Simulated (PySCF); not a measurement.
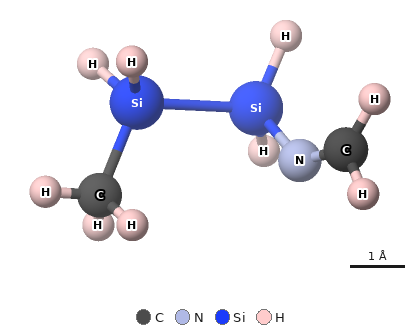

Figure 1. The starting structure (ball-and-stick view, seen at a tilt). Bond lengths as drawn: C–H 1.07 to 1.11 Å, C–N 1.22 Å, C–Si 1.88 Å, H–Si 1.46 to 1.48 Å, N–Si 1.71 Å and Si–Si 2.36 Å.

Run report: C$_{2}$H$_{9}$NSi$_{2}$, geometry relaxation

System: C$_{2}$H$_{9}$NSi$_{2}$, SMILES C=N[SiH2][SiH2]C.
Method: PBE0-D3(BJ)/def2-SVP geometry optimisation, gas phase (PySCF 2.14.0).

Output:
```
step   0  E = -714.66211871  max force = 0.049873
step   1  E = -714.66974066  max force = 0.010247
step   2  E = -714.67033158  max force = 0.003614
step   3  E = -714.67049618  max force = 0.002897
step   4  E = -714.67055492  max force = 0.003140
step   5  E = -714.67058838  max force = 0.001475
step   6  E = -714.67060358  max force = 0.001226
step   7  E = -714.67060942  max force = 0.000178
optimisation converged
```

Trajectory as extended XYZ (Å, eV, eV/Å), 8 frames, from step=0 to step=7:
```
14
Properties=species:S:1:pos:R:3:forces:R:3 step=0 energy=-19446.94679
C    -2.5741    0.9245    0.0516   -2.5646   2.4847   0.1338
N    -1.6391    0.2011   -0.2355    2.2415  -1.1668  -0.9457
Si   -0.8749   -1.1265    0.5171    0.6795  -0.1676   0.4608
Si    1.2539   -0.3156    1.1444   -0.3034   0.2442  -0.5829
C     2.1467    0.4284   -0.3382   -0.8879   0.8446   0.4326
H    -3.2378    0.8445    0.9263   -0.1645  -0.2050   0.4383
H    -2.8342    1.7743   -0.6149   -0.1090   0.0607   0.0395
H    -0.8321   -2.0889   -0.5775    0.2526  -0.6831  -0.3483
H    -1.5881   -1.7360    1.6667   -0.2187  -0.1366   0.3344
H     1.1569    0.7042    2.2150   -0.1975   0.2148   0.2143
H     2.0394   -1.4090    1.7028    0.4126  -0.6473   0.2869
H     2.3057   -0.3011   -1.1049    0.1117  -0.7519  -0.8033
H     1.5601    1.2701   -0.7678    0.1562  -0.3360   0.1434
H     3.1104    0.8149   -0.0330    0.5915   0.2453   0.1963
14
Properties=species:S:1:pos:R:3:forces:R:3 step=1 energy=-19447.15419
C    -2.6212    1.0304    0.1001    0.5269  -0.4561   0.0097
N    -1.6416    0.2945   -0.2233   -0.3424   0.4394  -0.1624
Si   -0.9206   -1.0992    0.5453    0.0986  -0.1872   0.0968
Si    1.2485   -0.4325    1.1603   -0.1159   0.0556   0.1573
C     2.1319    0.3298   -0.3153    0.1484  -0.1442  -0.1194
H    -3.2548    0.8697    0.9963   -0.0554  -0.0227   0.0476
H    -2.8919    1.9056   -0.5166   -0.0166   0.0355  -0.0500
H    -0.7953   -2.1902   -0.4750   -0.1187   0.0919  -0.0055
H    -1.7190   -1.6329    1.7060    0.0230   0.0011   0.0085
H     1.0947    0.5726    2.2658    0.0653  -0.0042  -0.0343
H     2.0221   -1.5938    1.7208   -0.0747   0.0474  -0.0611
H     2.3154   -0.4298   -1.0981   -0.0440   0.1148   0.1338
H     1.5181    1.1274   -0.7565   -0.0381   0.0357   0.0046
H     3.1047    0.7529   -0.0149   -0.0564  -0.0070  -0.0257
14
Properties=species:S:1:pos:R:3:forces:R:3 step=2 energy=-19447.17027
C    -2.5940    1.0168    0.1030    0.0286  -0.1193   0.0173
N    -1.6204    0.2942   -0.2426   -0.0239   0.1859  -0.1653
Si   -0.9164   -1.1010    0.5403    0.0785  -0.1660   0.0856
Si    1.2394   -0.4215    1.1675   -0.0458   0.0466   0.0619
C     2.1240    0.3317   -0.3127    0.0342  -0.0184  -0.0318
H    -3.2241    0.8371    1.0010   -0.0033   0.0096   0.0168
H    -2.8825    1.8935   -0.5068   -0.0089   0.0247   0.0163
H    -0.8233   -2.1832   -0.4870   -0.0360   0.0128  -0.0058
H    -1.7188   -1.6243    1.7024   -0.0039   0.0163   0.0066
H     1.1000    0.5897    2.2666    0.0157   0.0003  -0.0097
H     2.0032   -1.5838    1.7248   -0.0060  -0.0116  -0.0101
H     2.2994   -0.4292   -1.0891   -0.0142   0.0106   0.0118
H     1.5075    1.1299   -0.7528   -0.0067  -0.0002   0.0107
H     3.0972    0.7546   -0.0198   -0.0084   0.0090  -0.0043
14
Properties=species:S:1:pos:R:3:forces:R:3 step=3 energy=-19447.17475
C    -2.5822    1.0008    0.1019   -0.0928   0.0816   0.1388
N    -1.6070    0.2959   -0.2677    0.1016   0.0197  -0.1489
Si   -0.9115   -1.1029    0.5298    0.0135  -0.0796   0.0372
Si    1.2325   -0.4101    1.1733    0.0176   0.0081  -0.0052
C     2.1209    0.3316   -0.3117   -0.0137   0.0231   0.0187
H    -3.1926    0.8012    1.0105   -0.0213   0.0079  -0.0235
H    -2.8827    1.8950   -0.4777   -0.0144  -0.0281  -0.0065
H    -0.8359   -2.1857   -0.4962    0.0142  -0.0184   0.0034
H    -1.7239   -1.6094    1.6925   -0.0152   0.0213  -0.0015
H     1.0953    0.6096    2.2633   -0.0134  -0.0006   0.0029
H     1.9907   -1.5720    1.7369    0.0136  -0.0140   0.0083
H     2.2929   -0.4343   -1.0816    0.0017  -0.0230  -0.0276
H     1.5014    1.1261   -0.7546    0.0004  -0.0044   0.0023
H     3.0931    0.7587   -0.0239    0.0083   0.0065   0.0016
14
Properties=species:S:1:pos:R:3:forces:R:3 step=4 energy=-19447.17635
C    -2.5778    0.9943    0.1106   -0.1615   0.0871  -0.0071
N    -1.5990    0.3043   -0.2798    0.0818  -0.0407  -0.0228
Si   -0.9071   -1.1005    0.5219   -0.0130  -0.0052   0.0236
Si    1.2330   -0.4053    1.1757    0.0385  -0.0232  -0.0269
C     2.1238    0.3306   -0.3113   -0.0221   0.0215   0.0251
H    -3.1900    0.7812    1.0152    0.0444  -0.0243   0.0050
H    -2.8994    1.8839   -0.4647    0.0125   0.0057   0.0129
H    -0.8365   -2.1867   -0.5008    0.0234  -0.0155   0.0058
H    -1.7295   -1.5934    1.6834   -0.0125   0.0133  -0.0071
H     1.0928    0.6183    2.2611   -0.0191  -0.0012   0.0059
H     1.9882   -1.5676    1.7443    0.0123   0.0002   0.0082
H     2.2942   -0.4380   -1.0791    0.0058  -0.0163  -0.0203
H     1.5026    1.1231   -0.7557    0.0018  -0.0018  -0.0030
H     3.0957    0.7603   -0.0260    0.0077   0.0003   0.0008
14
Properties=species:S:1:pos:R:3:forces:R:3 step=5 energy=-19447.17726
C    -2.5809    0.9912    0.1115   -0.0759  -0.0461   0.0331
N    -1.5972    0.3112   -0.2891    0.0488  -0.0036  -0.0277
Si   -0.9062   -1.0956    0.5170   -0.0164   0.0353  -0.0007
Si    1.2341   -0.4029    1.1759    0.0252  -0.0259  -0.0213
C     2.1275    0.3293   -0.3115   -0.0149   0.0090   0.0105
H    -3.1782    0.7541    1.0196   -0.0035   0.0319  -0.0001
H    -2.9181    1.8834   -0.4503    0.0294  -0.0029   0.0051
H    -0.8314   -2.1875   -0.4999    0.0135  -0.0062   0.0042
H    -1.7382   -1.5778    1.6759   -0.0089   0.0066  -0.0044
H     1.0872    0.6234    2.2579   -0.0109  -0.0009   0.0047
H     1.9884   -1.5635    1.7509    0.0045   0.0081   0.0022
H     2.2990   -0.4416   -1.0777    0.0039  -0.0011  -0.0027
H     1.5061    1.1200   -0.7588    0.0023  -0.0010  -0.0025
H     3.0989    0.7606   -0.0264    0.0029  -0.0032  -0.0004
14
Properties=species:S:1:pos:R:3:forces:R:3 step=6 energy=-19447.17767
C    -2.5884    0.9838    0.1117    0.0630   0.0092   0.0065
N    -1.5990    0.3119   -0.2926   -0.0269  -0.0043   0.0192
Si   -0.9055   -1.0934    0.5155   -0.0122   0.0202  -0.0059
Si    1.2366   -0.4034    1.1745   -0.0022  -0.0088  -0.0025
C     2.1295    0.3301   -0.3120   -0.0031  -0.0021  -0.0066
H    -3.1830    0.7495    1.0218   -0.0056  -0.0169  -0.0054
H    -2.9190    1.8824   -0.4427   -0.0142  -0.0078  -0.0137
H    -0.8231   -2.1896   -0.4965   -0.0004   0.0001   0.0002
H    -1.7440   -1.5702    1.6718    0.0010  -0.0017   0.0012
H     1.0828    0.6230    2.2559    0.0020  -0.0001   0.0019
H     1.9931   -1.5610    1.7529   -0.0021   0.0068  -0.0036
H     2.3035   -0.4409   -1.0783    0.0003   0.0085   0.0090
H     1.5073    1.1194   -0.7606    0.0018  -0.0003   0.0003
H     3.1002    0.7628   -0.0265   -0.0014  -0.0028  -0.0005
14
Properties=species:S:1:pos:R:3:forces:R:3 step=7 energy=-19447.17783
C    -2.5869    0.9849    0.1115    0.0092  -0.0058  -0.0032
N    -1.5981    0.3119   -0.2909   -0.0024   0.0002   0.0043
Si   -0.9056   -1.0928    0.5172   -0.0027   0.0064  -0.0009
Si    1.2370   -0.4041    1.1745   -0.0012  -0.0033  -0.0006
C     2.1288    0.3311   -0.3117   -0.0026   0.0013  -0.0015
H    -3.1840    0.7491    1.0197   -0.0009  -0.0019   0.0004
H    -2.9207    1.8796   -0.4477   -0.0018   0.0000  -0.0013
H    -0.8242   -2.1885   -0.4955   -0.0001  -0.0012   0.0008
H    -1.7430   -1.5709    1.6739   -0.0003   0.0010   0.0000
H     1.0852    0.6212    2.2574    0.0009  -0.0006   0.0014
H     1.9938   -1.5622    1.7506    0.0009   0.0022  -0.0016
H     2.3021   -0.4388   -1.0789    0.0006   0.0020   0.0019
H     1.5070    1.1214   -0.7589    0.0004   0.0006  -0.0001
H     3.0999    0.7626   -0.0261    0.0001  -0.0010   0.0003
```

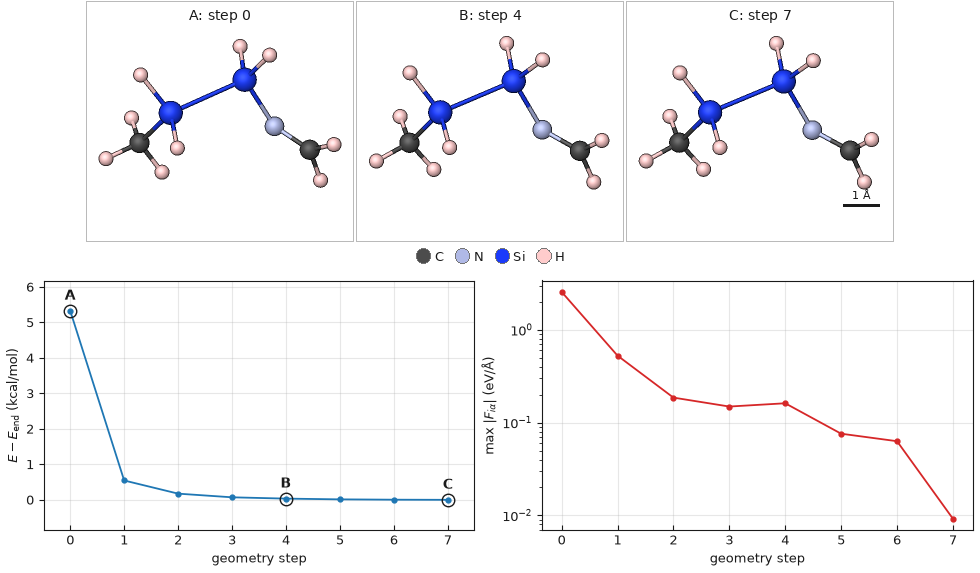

Figure 2. Frames of the relaxation (ball-and-stick view, seen at a tilt) above the curves, on which the letters mark them (steps are counted from 0).

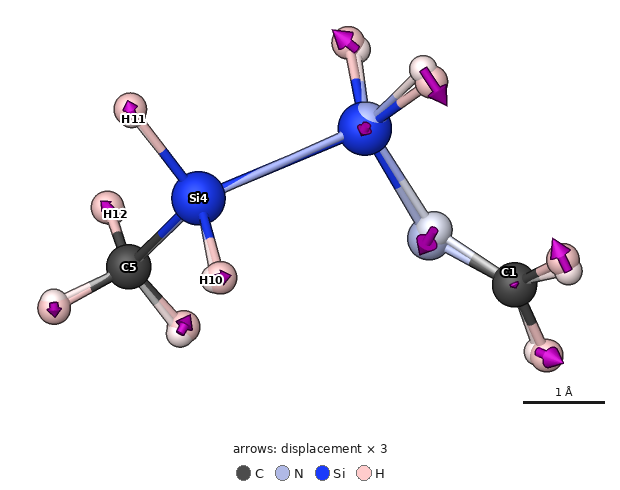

Figure 3. Start (faint) and end (solid) with the displacements as pink arrows, magnified 3 times (ball-and-stick view, seen at a tilt). The two geometries are laid on each other by the best rigid fit. After 7 geometry steps the energy has fallen by 5.33 kcal/mol. The largest force component goes from 2.6 to 0.0092 eV/Å. H9 moves most after the best rigid fit: 0.19 Å. Largest moves by element: H 0.19 Å, N 0.16 Å, Si 0.07 Å, C 0.03 Å. Among the contacts that change: N2–Si3 1.707 → 1.762 Å, C1–N2 1.216 → 1.262 Å, Si4–H11 1.457 → 1.499 Å, Si3–H8 1.458 → 1.494 Å. Among the angles that change: C1–N2–Si3 134.6° → 125.9°, N2–Si3–H8 101.3° → 107.2°, N2–Si3–H9 116.5° → 112.8°. (Atoms are counted from 1 in the order of the input.)

The run was set up as follows.

Input:
```
{"job": {"xc": "PBE0", "basis": "def2-SVP", "d3": "d3bj", "grid": 1, "shake": 0.01, "kind": "geom"}, "charge": 0, "multiplicity": 1}
C     -2.574100     0.924480     0.051610
N     -1.639110     0.201140    -0.235490
Si    -0.874870    -1.126540     0.517120
Si     1.253880    -0.315620     1.144440
C      2.146690     0.428410    -0.338180
H     -3.237750     0.844480     0.926310
H     -2.834180     1.774250    -0.614860
H     -0.832140    -2.088860    -0.577520
H     -1.588140    -1.735960     1.666660
H      1.156920     0.704230     2.215000
H      2.039400    -1.408990     1.702800
H      2.305740    -0.301140    -1.104860
H      1.560060     1.270130    -0.767770
H      3.110440     0.814910    -0.032970
```

The first line tells a small driver script what to run in PySCF; the rest is the geometry in Å.

Launch command:
```bash
OMP_NUM_THREADS=1 python <driver script> task.json out
```

Summary:

| quantity | value |
| --- | --- |
| outcome | converged |
| total energy | −714.670609 hartree |
| dipole moment | 0.78 D |
| point group | C1 |
| hardware | 1 CPU thread, shared host |
| wall time | 50 s |
| peak memory | 0.52 GiB |

Hardware used: one thread of Arm Neoverse V1. The machine was shared with other jobs.
